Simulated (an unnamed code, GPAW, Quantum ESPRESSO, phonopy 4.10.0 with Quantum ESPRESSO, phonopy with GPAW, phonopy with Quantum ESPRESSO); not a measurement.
System: KZr, space group Pm-3m.

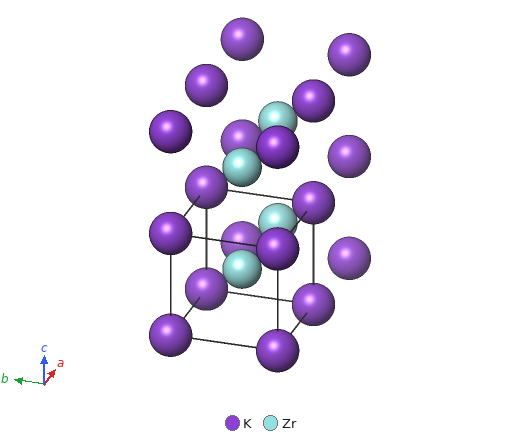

The structure (potassium purple, zirconium light teal). 2×1×2 cells are drawn. Some periodic images of atoms are drawn too.

The structure is cubic, space group Pm-3m (No. 221). The conventional cell has a = 3.891 Å, b = 3.891 Å, c = 3.891 Å, α = 90.00°, β = 90.00°, γ = 90.00°. K has 8 Zr at 3.37 Å nearest. Nearest to Zr lie 8 K at 3.37 Å. Farther neighbours are not listed.

```cif
data_structure
_symmetry_space_group_name_H-M 'P 1'
_symmetry_Int_Tables_number 1
_cell_length_a 3.8908
_cell_length_b 3.8908
_cell_length_c 3.8908
_cell_angle_alpha 90.000
_cell_angle_beta 90.000
_cell_angle_gamma 90.000
_cell_volume 58.90
loop_
_atom_site_label
_atom_site_type_symbol
_atom_site_fract_x
_atom_site_fract_y
_atom_site_fract_z
_atom_site_occupancy
K1 K 0.00000 0.00000 0.00000 1
Zr2 Zr 0.50000 0.50000 0.50000 1
```

Level of theory: DFT LDA, scalar-relativistic, plane waves, JTH PAW pseudopotentials, in phonopy 4.10.0 with Quantum ESPRESSO 7.5. Run with X LDA, P JTH PAW, cutoff 40 Ry, smearing width 0.00735 Ry, 10×10×10 k-mesh, own relaxed cell on, 1×1×1 supercell, displacement 0.02 Å, n displaced cells 2.

No LO-TO term; unit eigenvectors of the mass-weighted matrix.

Question: What does the calculation give for the vibrational modes at Γ?

2 atoms give 6 modes, of which three are translations at zero and 3 are optical. In the optical mode the centre of mass rests, so K takes the share M(Zr)/(M(K) + M(Zr)) = 70 % of the kinetic energy. The highest mode in this list at Γ lies at 150.8 cm⁻¹.

Modes at Γ, with each element's share of the kinetic energy:

| mode | frequency (cm⁻¹) | symmetry | K % | Zr % |
| --- | --- | --- | --- | --- |
| 1 | 0.0 | T1u | 30 | 70 |
| 2 | 0.0 | T1u | 30 | 70 |
| 3 | 0.0 | T1u | 30 | 70 |
| 4 | 150.8 | T1u | 70 | 30 |
| 5 | 150.8 | T1u | 70 | 30 |
| 6 | 150.8 | T1u | 70 | 30 |

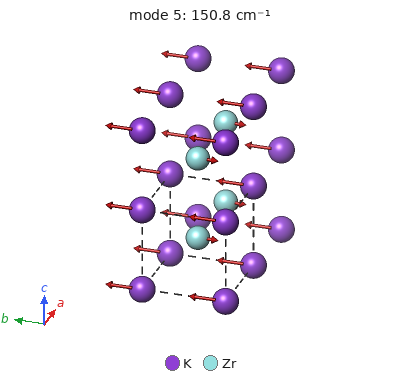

Displacement patterns of mode 5 at Γ; arrows are exaggerated. 2×1×2 cells are drawn.

Run time: 46 s on 2 threads of Arm Neoverse V2, shared host (Quantum ESPRESSO, forces on displaced supercells, LDA, KZr, 2 atoms, k-mesh 10×10×10, supercell 1×1×1).

[Host names and launcher messages were left out of these logs when they were recorded.]

[Logs are printed without paths, hosts, clocks, repeated set-up lines and the standing remarks that a program may print on its own settings, such as how far it seeks lower states.]

[Hosts, paths, dates, database ids (printed as entryN), source tags and the programs' standing remarks are cut or masked in the printed files.]
